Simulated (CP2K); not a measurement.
**HF/3-21G run of BHF2 (SMILES FBF)**

Aim: the vertical singlet–triplet gap of BHF2 at HF/3-21G, from 2 runs. 

Program for the calculation: CP2K 2026.2.

3 further runs of the same task are left out: 1 that didn't finish, 2 set aside as unsound or not needed.

## 1. Starting point

BHF2 has 4 atoms, charge 0, and is taken as a singlet. SMILES: `FBF`. Geometry: relaxed at PBE0-D4/def2-TZVP.

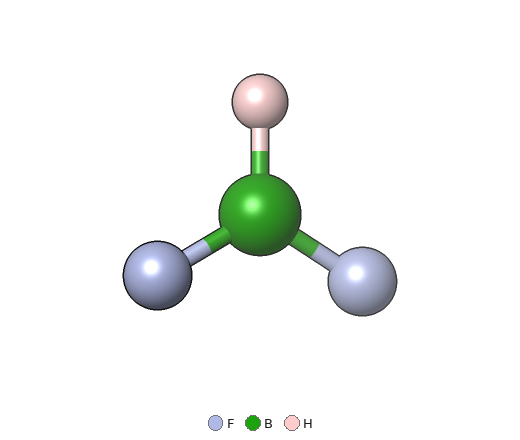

Viewed from a chosen angle; fluorine light blue, boron green, hydrogen pink.

## 2. A single-point energy at HF/3-21G

molecule.xyz reads:

```xyz
4

F      1.154300     0.456900    -0.361900
B     -0.001900    -0.031000     0.025200
F     -1.095400     0.528700    -0.438900
H     -0.057000    -0.954600     0.775600
```

job.inp reads:

```
&GLOBAL
    PROJECT_NAME job
    RUN_TYPE ENERGY
    PRINT_LEVEL MEDIUM
&END
&FORCE_EVAL
    METHOD Quickstep
    &DFT
        BASIS_SET_FILE_NAME ./3_21g.basis
        POTENTIAL_FILE_NAME POTENTIAL
        &QS
            METHOD GAPW
            EPS_DEFAULT 1.0E-10
        &END
        &MGRID
            CUTOFF 280
            REL_CUTOFF 50
            NGRIDS 4
        &END
        ! no periodic images
        &POISSON
            PERIODIC NONE
            POISSON_SOLVER MULTIPOLE
        &END
        &SCF
            SCF_GUESS ATOMIC
            EPS_SCF 1.0E-07
            MAX_SCF 80
            ADDED_MOS 10
            &DIAGONALIZATION
                ALGORITHM STANDARD
            &END
            &MIXING
                METHOD DIRECT_P_MIXING
                ALPHA 0.4
            &END
        &END
        &XC
            &XC_FUNCTIONAL NONE
            &END
            ! exact exchange
            &HF
                FRACTION 1
                &SCREENING
                    EPS_SCHWARZ 1.0E-10
                &END
                &MEMORY
                    MAX_MEMORY 1050
                &END
            &END
        &END
        ! extra output
        &PRINT
            &MOMENTS
                PERIODIC F
                REFERENCE COM
                MAX_MOMENT 1
            &END
            &MO ON
                ENERGIES T
                OCCUPATION_NUMBERS T
                NDIGITS 6
                &EACH
                    QS_SCF 0
                &END
                ADD_LAST NUMERIC
            &END
            &LOWDIN ON
            &END
            &HIRSHFELD OFF
            &END
            &MO_MOLDEN ON
                NDIGITS 8
            &END
        &END
    &END
    &SUBSYS
        ! vacuum box
        &CELL
            ABC 9.2 8.5 8.2
            PERIODIC NONE
        &END
        &TOPOLOGY
            COORD_FILE_NAME molecule.xyz
            COORD_FILE_FORMAT XYZ
            &CENTER_COORDINATES
            &END
        &END
        &KIND F
            BASIS_SET 3-21G
            POTENTIAL ALL
            LEBEDEV_GRID 194
            RADIAL_GRID 100
        &END
        &KIND B
            BASIS_SET 3-21G
            POTENTIAL ALL
            LEBEDEV_GRID 194
            RADIAL_GRID 100
        &END
        &KIND H
            BASIS_SET 3-21G
            POTENTIAL ALL
            LEBEDEV_GRID 194
            RADIAL_GRID 100
        &END
    &END
&END
```

Launch:

```bash
OMP_NUM_THREADS=1 cp2k.psmp -i job.inp -o job.out
```

The log of the run:

```text
CP2K| version string:                                       CP2K version 2026.2
[...]
 GLOBAL| Method name                                                        CP2K
[...]
 GLOBAL| Run type                                                         ENERGY
[...]
 DFT| Spin restricted Kohn-Sham (RKS) calculation                            RKS
 DFT| Multiplicity                                                             1
[...]
 DFT| Charge                                                                   0
[...]
 QS| Method:                                                                GAPW
[...]
 QS| Density cutoff [a.u.]:                                                140.0
[...]
 QS| Relative density cutoff [a.u.]:                                        25.0
[...]
                             - Atoms:                                          4
[...]
                             - Spherical basis functions:                     29
[...]
 Number of electrons:                                                         24
[...]
     1 P_Mix/Diag. 0.40E+00    0.4     0.98718437      -223.2136737000 -2.23E+02
[...]
    15 DIIS/Diag.  0.17E-06    0.2     0.00000008      -223.0631734298 -4.83E-13
  *** SCF run converged in    15 steps ***
[...]
  Overlap energy of the core charge distribution:               0.00001727777815
  Self energy of the core charge distribution:               -226.78959113727268
  Core Hamiltonian energy:                                    -14.43744200322040
  Hartree energy:                                              55.76009566907877
  Exchange-correlation energy:                                  0.00000000000000
  Hartree-Fock Exchange energy:                               -24.43665092163774
[...]
                     Mulliken Population Analysis
 #  Atom  Element  Kind  Atomic population                           Net charge
       1     F        1          9.386114                             -0.386114
       2     B        2          4.118425                              0.881575
       3     F        1          9.386100                             -0.386100
       4     H        3          1.109361                             -0.109361
 # Total charge                             24.000000                  0.000000
[...]
  Dipole moment [Debye]
    X= -0.5650563E-01 Y= -0.9359219E+00 Z=  0.7609750E+00  Total=      1.2075701
 ENERGY| Total FORCE_EVAL ( QS ) energy [hartree]           -223.063173429760297
[...]
```

It took 3.6 s on 1 thread of Arm Neoverse V1, shared host; peak memory 0.4 GiB.

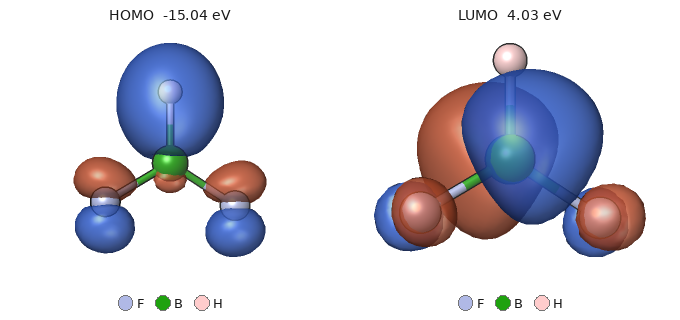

Frontier orbitals of this run, surfaces at ±0.2 Å^-3/2.

## 3. The triplet, same level

qs.inp reads:

```
&GLOBAL
  PROJECT_NAME qs
  RUN_TYPE ENERGY
  PRINT_LEVEL MEDIUM
&END GLOBAL

&FORCE_EVAL
  METHOD QUICKSTEP
  &DFT
    BASIS_SET_FILE_NAME ./3_21g.basis
    POTENTIAL_FILE_NAME POTENTIAL
    CHARGE 0
    MULTIPLICITY 3
    LSD T
    &QS
      METHOD GAPW
      EPS_DEFAULT 1.0E-10
    &END QS
    # real-space grids
    &MGRID
      CUTOFF 280
      REL_CUTOFF 50
      NGRIDS 4
    &END MGRID
    &POISSON
      PERIODIC NONE
      POISSON_SOLVER MULTIPOLE
    &END POISSON
    # SCF settings
    &SCF
      SCF_GUESS ATOMIC
      EPS_SCF 1.0E-06
      MAX_SCF 30
      &OT ON
        MINIMIZER CG
        PRECONDITIONER FULL_ALL
      &END OT
      &OUTER_SCF
        EPS_SCF 1.0E-06
        MAX_SCF 5
      &END OUTER_SCF
    &END SCF
    # exchange and correlation
    &XC
      &XC_FUNCTIONAL NONE
      &END XC_FUNCTIONAL
      &HF
        FRACTION 1
        &SCREENING
          EPS_SCHWARZ 1.0E-10
          SCREEN_ON_INITIAL_P F
        &END SCREENING
        &INTERACTION_POTENTIAL
          POTENTIAL_TYPE COULOMB
        &END INTERACTION_POTENTIAL
        &MEMORY
          MAX_MEMORY 1050
        &END MEMORY
      &END HF
    &END XC
    # extra output
    &PRINT
      &MOMENTS
        PERIODIC F
        REFERENCE COM
        MAX_MOMENT 1
      &END MOMENTS
      &MO_CUBES
        NLUMO 3
        NHOMO -1
        WRITE_CUBE F
      &END MO_CUBES
      &LOWDIN ON
      &END LOWDIN
      &HIRSHFELD OFF
      &END HIRSHFELD
    &END PRINT
  &END DFT
  &SUBSYS
    &CELL
      ABC [angstrom] 9.2 8.5 8.2
      PERIODIC NONE
    &END CELL
    &COORD
      UNIT bohr
      F      2.1813109     0.8634159    -0.6838919
      B     -0.0035905    -0.0585815     0.0476211
      F     -2.0700060     0.9990982    -0.8294008
      H     -0.1077144    -1.8039326     1.4656716
    &END COORD
    &TOPOLOGY
      &CENTER_COORDINATES
      &END CENTER_COORDINATES
    &END TOPOLOGY
    &KIND F
      BASIS_SET 3-21G
      POTENTIAL ALL
      LEBEDEV_GRID 194
      RADIAL_GRID 100
    &END KIND
    &KIND B
      BASIS_SET 3-21G
      POTENTIAL ALL
      LEBEDEV_GRID 194
      RADIAL_GRID 100
    &END KIND
    &KIND H
      BASIS_SET 3-21G
      POTENTIAL ALL
      LEBEDEV_GRID 194
      RADIAL_GRID 100
    &END KIND
  &END SUBSYS
&END FORCE_EVAL
```

Launch:

```bash
OMP_NUM_THREADS=1 cp2k.psmp qs.inp > qs.out
```

The log of the run:

```text
CP2K| version string:                                       CP2K version 2026.2
[...]
 GLOBAL| Method name                                                        CP2K
[...]
 GLOBAL| Run type                                                         ENERGY
[...]
 DFT| Spin unrestricted (spin-polarized) Kohn-Sham calculation               UKS
 DFT| Multiplicity                                                             3
[...]
 DFT| Charge                                                                   0
[...]
 QS| Method:                                                                GAPW
[...]
 QS| Density cutoff [a.u.]:                                                140.0
[...]
 QS| Relative density cutoff [a.u.]:                                        25.0
[...]
                             - Atoms:                                          4
[...]
                             - Spherical basis functions:                     29
[...]
 Number of electrons:                                                         13
[...]
     1 OT CG       0.15E+00    0.4     0.32311779      -211.9296212792 -2.12E+02
[...]
     1 OT CG       0.15E+00    0.6     0.00000084      -222.7412710175 -3.59E-10
  *** SCF run converged in     1 steps ***
[...]
  Overlap energy of the core charge distribution:               0.00001727777432
  Self energy of the core charge distribution:               -226.78959113727268
  Core Hamiltonian energy:                                    -14.23592909312277
  Hartree energy:                                              55.80274594656713
  Exchange-correlation energy:                                  0.00000000000000
  Hartree-Fock Exchange energy:                               -24.39242895407623
[...]
                     Mulliken Population Analysis
 #  Atom  Element  Kind  Atomic population (alpha,beta) Net charge  Spin moment
       1     F        1         4.749629     4.584732    -0.334361     0.164896
       2     B        2         2.814656     1.834603     0.350741     0.980052
       3     F        1         4.749586     4.584803    -0.334389     0.164783
       4     H        3         0.686130    -0.004139     0.318009     0.690269
 # Total charge and spin       13.000000    11.000000    -0.000000     2.000000
[...]
  Dipole moment [Debye]
    X= -0.1654092E+00 Y= -0.2762005E+01 Z=  0.2250853E+01  Total=      3.5668430
[...]
 HOMO - LUMO gap [eV] :   11.544221
 ENERGY| Total FORCE_EVAL ( QS ) energy [hartree]           -222.741271017484024
[...]
```

Run time: 31 s. Hardware: 1 thread of Arm Neoverse V1, shared host; peak memory 0.42 GiB.

## 4. Results

Level: HF/3-21G.

```
                                        quantity          value
                           singlet: total energy  -223.06317 Eh
                          singlet: dipole moment         1.21 D
                            singlet: HOMO energy      -15.04 eV
                            singlet: LUMO energy        4.03 eV
                          singlet: HOMO–LUMO gap       19.07 eV
                           triplet: total energy  -222.74127 Eh
                          triplet: dipole moment         3.57 D
     triplet: HOMO energy (highest over α and β)       -6.09 eV
      triplet: LUMO energy (lowest over α and β)       -4.26 eV
                                   triplet: ⟨S²⟩          2.008
vertical energy of the triplet above the singlet       8.759 eV
```

In words: At this shape the triplet lies 8.76 eV (202 kcal/mol) above the singlet.
